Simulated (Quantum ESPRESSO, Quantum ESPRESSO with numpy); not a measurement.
# MgHgSe2 (invented, CuAu-ordered zincblende type): band edges, effective masses and transport, part 6 of 7

How do electrons and holes move in MgHgSe2 (invented, CuAu-ordered zincblende type)? Find the band edges, their curvature and the transport coefficients against doping.

Quantum ESPRESSO 7.5; DFT PBE, scalar-relativistic, plane waves, GBRV ultrasoft pseudopotentials.

So far, gap on the ground-state mesh (eV): step 2 (a first look on a coarse mesh) 0.740; step 3 (relaxing the structure) 0.529. The relaxed cell has a = 4.361, c = 6.046 Å (conventional setting).

**7. Curvature at the band edges**

The curvature is taken from levels at small steps around each extremum, in 13 directions and at two step lengths.

bands.in reads:

```
&CONTROL
  verbosity = 'high'
  calculation = 'bands'
  prefix      = 'x'
  outdir      = './tmp'
  pseudo_dir  = './pseudo'
/
&SYSTEM
  nbnd = 27
  ibrav       = 0
  nat         = 4
  ntyp        = 3
  ecutwfc     = 45.0
  ecutrho     = 270.0
  occupations = 'fixed'
/
&ELECTRONS
  diago_full_acc = .true.
  diago_thr_init = 1.0d-9
  conv_thr         = 1.0d-12
  mixing_beta      = 0.7
  electron_maxstep = 100
/
ATOMIC_SPECIES
 Mg     24.3050  Mg.upf
 Hg    200.5920  Hg.upf
 Se     78.9710  Se.upf
CELL_PARAMETERS angstrom
     4.360780812    0.000000000    0.000000000
     0.000000000    4.360780812    0.000000000
     0.000000000    0.000000000    6.046310794
ATOMIC_POSITIONS crystal
 Mg     0.000000000   0.000000000   0.000000000
 Hg     0.500000000   0.500000000   0.500000000
 Se     0.000000000   0.500000000   0.234718201
 Se     0.500000000   0.000000000   0.765281799
K_POINTS crystal
 212
   0.000000000  0.000000000  0.000000000 1
   0.005552319  0.000000000  0.000000000 1
   0.000000000  0.005552319  0.000000000 1
   0.000000000  0.000000000  0.007698402 1
   0.003926082  0.003926082  0.000000000 1
   0.003926082 -0.003926082  0.000000000 1
   0.003926082  0.000000000  0.005443592 1
   0.003926082  0.000000000 -0.005443592 1
      [... 204 more points cut here ...]
```

On the command line:

```bash
$ OMP_NUM_THREADS=1 mpirun -n 4 pw.x -nk 4 -in bands.in > bands.out
```

Log:

```text
[banner, memory and clock lines left out]
Program PWSCF v.7.5

     Atomic positions and unit cell read from directory:
     ./tmp/x.save/

     Message from routine setup:
     using ibrav=0 with symmetry is DISCOURAGED, use correct ibrav instead

     G-vector sticks info

     bravais-lattice index     =            0
     lattice parameter (alat)  =       8.2407  a.u.
     unit-cell volume          =     775.9176 (a.u.)^3
     number of atoms/cell      =            4
     number of atomic types    =            3
     number of electrons       =        34.00
     number of Kohn-Sham states=           27
     kinetic-energy cutoff     =      45.0000  Ry
     charge density cutoff     =     270.0000  Ry
     Exchange-correlation= SLA  PW   PBE  PBE
                           (   1   4   3   4   0   0   0)

     celldm(1)=   8.240681  celldm(2)=   0.000000  celldm(3)=   0.000000
     celldm(4)=   0.000000  celldm(5)=   0.000000  celldm(6)=   0.000000

     crystal axes: (cart. coord. in units of alat)
               a(1) = (   1.000000   0.000000   0.000000 )
               a(2) = (   0.000000   1.000000   0.000000 )
               a(3) = (   0.000000   0.000000   1.386520 )

     reciprocal axes: (cart. coord. in units 2 pi/alat)
               b(1) = (  1.000000  0.000000  0.000000 )
               b(2) = (  0.000000  1.000000  0.000000 )
               b(3) = (  0.000000  0.000000  0.721230 )

     PseudoPot. # 1 for Mg read from file:
     ./pseudo/Mg.upf
     Pseudo is Ultrasoft, Zval = 10.0
     Using radial grid of  821 points,  7 beta functions with:
                l(1) =   0
                l(2) =   0
                l(3) =   0
                l(4) =   1
                l(5) =   1
                l(6) =   2
                l(7) =   2
     Q(r) pseudized with  8 coefficients,  rinner =    1.200   1.200   1.200
                                                       1.200   1.200

     PseudoPot. # 2 for Hg read from file:
     ./pseudo/Hg.upf
     Pseudo is Ultrasoft + core correction, Zval = 12.0
     Using radial grid of  985 points,  6 beta functions with:
                l(1) =   0
                l(2) =   0
                l(3) =   1
                l(4) =   1
                l(5) =   2
                l(6) =   2
     Q(r) pseudized with  8 coefficients,  rinner =    2.000   2.000   2.000
                                                       2.000   2.000

     PseudoPot. # 3 for Se read from file:
     ./pseudo/Se.upf
     Pseudo is Ultrasoft + core correction, Zval =  6.0
     Using radial grid of  877 points,  6 beta functions with:
                l(1) =   0
                l(2) =   0
                l(3) =   1
                l(4) =   1
                l(5) =   2
                l(6) =   2
     Q(r) pseudized with  8 coefficients,  rinner =    1.300   1.300   1.300
                                                       1.300   1.300

     atomic species   valence    mass     pseudopotential
     Mg               10.00    24.30500     Mg( 1.00)
     Hg               12.00   200.59200     Hg( 1.00)
     Se                6.00    78.97100     Se( 1.00)

      8 Sym. Ops. (no inversion) found

   Cartesian axes

     site n.     atom                  positions (alat units)
         1        Mg     tau(   1) = (   0.0000000   0.0000000   0.0000000  )
         2        Hg     tau(   2) = (   0.5000000   0.5000000   0.6932601  )
         3        Se     tau(   3) = (   0.0000000   0.5000000   0.3254415  )
         4        Se     tau(   4) = (   0.5000000   0.0000000   1.0610787  )

   Crystallographic axes

     site n.     atom                  positions (cryst. coord.)
         1        Mg     tau(   1) = (  0.0000000  0.0000000  0.0000000  )
         2        Hg     tau(   2) = (  0.5000000  0.5000000  0.5000000  )
         3        Se     tau(   3) = (  0.0000000  0.5000000  0.2347182  )
         4        Se     tau(   4) = (  0.5000000  0.0000000  0.7652818  )

     number of k points=   212
                       cart. coord. in units 2pi/alat
        k(    1) = (   0.0000000   0.0000000   0.0000000), wk =   0.0094340
        k(    2) = (   0.0055523   0.0000000   0.0000000), wk =   0.0094340
        k(    3) = (   0.0000000   0.0055523   0.0000000), wk =   0.0094340
        k(    4) = (   0.0000000   0.0000000   0.0055523), wk =   0.0094340
        k(    5) = (   0.0039261   0.0039261   0.0000000), wk =   0.0094340
        k(    6) = (   0.0039261  -0.0039261   0.0000000), wk =   0.0094340
        [...]

                       cryst. coord.
        k(    1) = (   0.0000000   0.0000000   0.0000000), wk =   0.0094340
        k(    2) = (   0.0055523   0.0000000   0.0000000), wk =   0.0094340
        k(    3) = (   0.0000000   0.0055523   0.0000000), wk =   0.0094340
        k(    4) = (   0.0000000   0.0000000   0.0076984), wk =   0.0094340
        k(    5) = (   0.0039261   0.0039261   0.0000000), wk =   0.0094340
        k(    6) = (   0.0039261  -0.0039261   0.0000000), wk =   0.0094340
        [...]

     Dense  grid:    58203 G-vectors     FFT dimensions: (  45,  45,  60)

     Smooth grid:    31653 G-vectors     FFT dimensions: (  36,  36,  50)

     Dynamical RAM for                 wfc:       1.63 MB

     Dynamical RAM for     wfc (w. buffer):       1.63 MB

     Dynamical RAM for           str. fact:       2.66 MB

     Dynamical RAM for           local pot:       0.00 MB

     Dynamical RAM for          nlocal pot:       4.41 MB

     Dynamical RAM for                qrad:       5.28 MB

     Dynamical RAM for          rho,v,vnew:       5.45 MB

     Dynamical RAM for           G-vectors:       3.57 MB

     Dynamical RAM for          h,s,v(r/c):       0.13 MB

     Dynamical RAM for          <psi|beta>:       0.03 MB

     Dynamical RAM for                 psi:       3.26 MB

     Dynamical RAM for                hpsi:       3.26 MB

     Dynamical RAM for                spsi:       3.26 MB

     Dynamical RAM for      wfcinit/wfcrot:       3.28 MB

     Dynamical RAM for           addusdens:      46.62 MB

     The potential is recalculated from file :
     ./tmp/x.save/charge-density

     Starting wfcs are   22 randomized atomic wfcs +    5 random wfcs

     Band Structure Calculation
     Davidson diagonalization with overlap

     Computing kpt #:     1  of    53 on this pool

     Computing kpt #:     2  of    53 on this pool

     Computing kpt #:     3  of    53 on this pool

     Computing kpt #:     4  of    53 on this pool

     Computing kpt #:     5  of    53 on this pool

     Computing kpt #:     6  of    53 on this pool

     Computing kpt #:     7  of    53 on this pool

     Computing kpt #:     8  of    53 on this pool

     Computing kpt #:     9  of    53 on this pool

     Computing kpt #:    10  of    53 on this pool

     Computing kpt #:    11  of    53 on this pool

     Computing kpt #:    12  of    53 on this pool

     Computing kpt #:    13  of    53 on this pool

     Computing kpt #:    14  of    53 on this pool

     Computing kpt #:    15  of    53 on this pool

     Computing kpt #:    16  of    53 on this pool

[...]
c_bands:  1 eigenvalues not converged

[...]
Computing kpt #:    46  of    53 on this pool

     Computing kpt #:    47  of    53 on this pool

     Computing kpt #:    48  of    53 on this pool

     Computing kpt #:    49  of    53 on this pool

     Computing kpt #:    50  of    53 on this pool

     Computing kpt #:    51  of    53 on this pool

     Computing kpt #:    52  of    53 on this pool

     Computing kpt #:    53  of    53 on this pool

     ethr =  1.00E-09,  avg # of iterations = 66.1

     End of band structure calculation

          k = 0.0000 0.0000 0.0000 (  3945 PWs)   bands (ev):

   -70.8963 -37.6728 -37.6620 -37.6620  -8.1456  -7.5144  -1.9316  -1.9316
    -1.7404  -1.6983  -1.4676   0.2230   2.4009   2.4009   3.9677   4.1546
     4.1546   4.6840   7.6515   7.9952  10.3824  10.3824  10.4071  13.1623
    14.1690  14.2260  14.2952

          k = 0.0056 0.0000 0.0000 (  3945 PWs)   bands (ev):

   -70.8963 -37.6728 -37.6620 -37.6620  -8.1455  -7.5144  -1.9316  -1.9316
    -1.7403  -1.6982  -1.4676   0.2230   2.4004   2.4010   3.9675   4.1507
     4.1545   4.6878   7.6520   7.9958  10.3818  10.3826  10.4076  13.1622
    14.1646  14.2263  14.2943

          k = 0.0000 0.0056 0.0000 (  3945 PWs)   bands (ev):

   -70.8963 -37.6728 -37.6620 -37.6620  -8.1455  -7.5144  -1.9316  -1.9316
    -1.7403  -1.6982  -1.4676   0.2230   2.4004   2.4010   3.9675   4.1507
     4.1545   4.6878   7.6520   7.9958  10.3818  10.3826  10.4076  13.1622
    14.1646  14.2263  14.2943

          k = 0.0000 0.0000 0.0056 (  3945 PWs)   bands (ev):

   -70.8963 -37.6728 -37.6620 -37.6620  -8.1455  -7.5145  -1.9316  -1.9316
    -1.7405  -1.6982  -1.4676   0.2233   2.4011   2.4011   3.9654   4.1543
     4.1543   4.6866   7.6517   7.9953  10.3828  10.3828  10.4060  13.1621
    14.1690  14.2262  14.2940

     [... levels at further points cut ...]
          k = 0.0321-0.5321-0.3927 (  3957 PWs)   bands (ev):

   -70.8963 -37.6727 -37.6625 -37.6620  -7.6961  -7.6799  -1.9143  -1.8033
    -1.5709  -1.4958  -1.4589  -0.4187   0.5684   3.0832   3.3507   3.6235
     3.7666   5.7503   7.7106  10.2586  10.3981  10.8402  11.0651  11.4987
    11.7984  13.9109  14.6424

     XML data file, pseudopotentials, collected wavefunctions
```

It took 91 s on 4 MPI ranks of Intel Xeon Platinum 8488C (Sapphire Rapids), shared host; peak memory 0.11 GiB.

This step gave:

* gap: 0.5294 eV
* least direct gap at the extrema: 0.5294 eV

Principal masses from central differences at 0.008 and 0.03 1/Å; none where several bands meet, where no mass tensor could be fitted or where the gap at the point is too small for a parabola; 0.04 and 0.08 1/Å away from Γ, extrapolated to zero step, since the plane-wave count jumps with k. Band extrema:

| band | point | k1 | k2 | k3 | valleys in the zone | degeneracy | E - E_VBM (eV) | direct gap there (eV) | m1 (m_e) | m2 (m_e) | m3 (m_e) | DOS mass of one valley (m_e) | conductivity mass (m_e) | non-parabolicity (1/eV) |
| --- | --- | --- | --- | --- | --- | --- | --- | --- | --- | --- | --- | --- | --- | --- |
| conduction | Γ | 0 | 0 | 0 | 1 | 1 | 0.5294 | 0.5294 | 0.0635 | 0.0635 | 0.0935 | 0.0722 | 0.0711 | 1.6 |
| conduction | R | 0 | -0.5 | 0.5 | 2 | 1 | 1.498 | 1.873 | 0.157 | 0.224 | 0.491 | 0.259 | 0.233 | - |
| valence | Γ | 0 | 0 | 0 | 1 | 2 | 0 | 0.5294 | - | - | - | - | - | - |
| valence | R | 0 | -0.5 | 0.5 | 2 | 1 | -0.3747 | 1.873 | 1.18 | 3.94 | 4 | 2.65 | 2.22 | - |

Cartesian directions of the cell. Directional masses, by row:

| band | point | branch from the edge | offset from the edge (eV) | m along 100 (m_e) | m along 010 (m_e) | m along 001 (m_e) | m along 110 (m_e) | m along 101 (m_e) | m along 011 (m_e) | m along 111 (m_e) |
| --- | --- | --- | --- | --- | --- | --- | --- | --- | --- | --- |
| conduction | Γ | 1 | 0 | 0.0635 | 0.0635 | 0.0935 | 0.0635 | 0.0756 | 0.0756 | 0.0711 |
| conduction | R | 1 | 0 | 0.157 | 0.491 | 0.224 | 0.238 | 0.185 | 0.308 | 0.233 |
| valence | Γ | 1 | 0 | 3.3 | 3.3 | 0.92 | 0.986 | 1.44 | 1.44 | 0.967 |
| valence | Γ | 2 | 0 | 0.0632 | 0.0632 | 0.92 | 0.0661 | 0.119 | 0.119 | 0.0961 |
| valence | R | 1 | 0 | 1.18 | 3.78 | 4.22 | 1.84 | 1.77 | 3.99 | 2.22 |
| valence | R | 2 | 0.0789 | 0.154 | 1.65 | 0.241 | 0.28 | 0.189 | 0.421 | 0.267 |

Band alignment, in eV, zero at the valence-band maximum:

|  | energy (eV) |
| --- | --- |
| conduction Γ | 0.53 |
| conduction R | 1.50 |
| valence Γ | 0.00 |
| valence Γ | 0.00 |
| valence R | -0.38 |
| valence R | -0.45 |

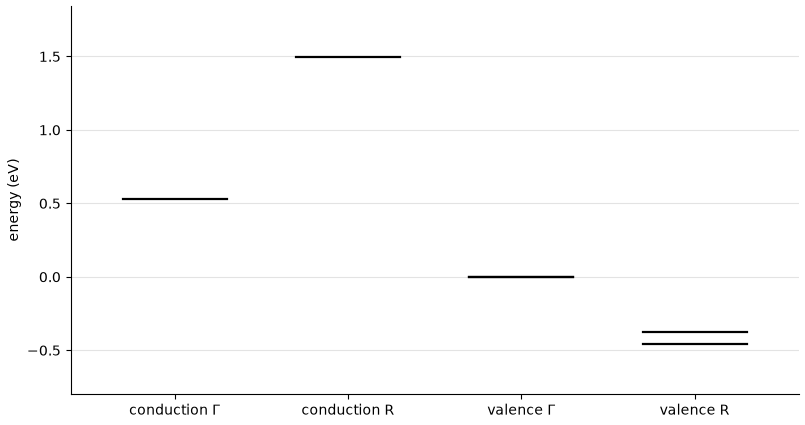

Band alignment.

The refined gap is 0.529 eV, within a few meV of the value on the ground-state mesh. Spin–orbit coupling is left out, and with these heavy atoms it can move the edges and change the masses.

**8. Boltzmann transport at constant relaxation time**

Boltzmann transport with one relaxation time: doping only moves the chemical potential, and τ drops out of the Seebeck and Hall coefficients.

This step: DFT PBE, scalar-relativistic, plane waves, GBRV ultrasoft pseudopotentials (Quantum ESPRESSO with numpy post-processing).

Numbers from this step:

* hole density-of-states mass at 300 K: 1.71 m_e, all valleys
* electron density-of-states mass at 300 K: 0.0881 m_e, all valleys; rough where light
* gap used: 0.5294 eV

[end of part 6 of 7]

[Launcher and loader lines and one remark on files are left out of these logs.]

[Logs are printed without paths, hosts, clocks, repeated set-up lines and the standing remarks that a program may print on its own settings, such as how far it seeks lower states.]

[Hosts, paths, dates, database ids (printed as entryN), source tags and the programs' standing remarks are cut or masked in the printed files.]
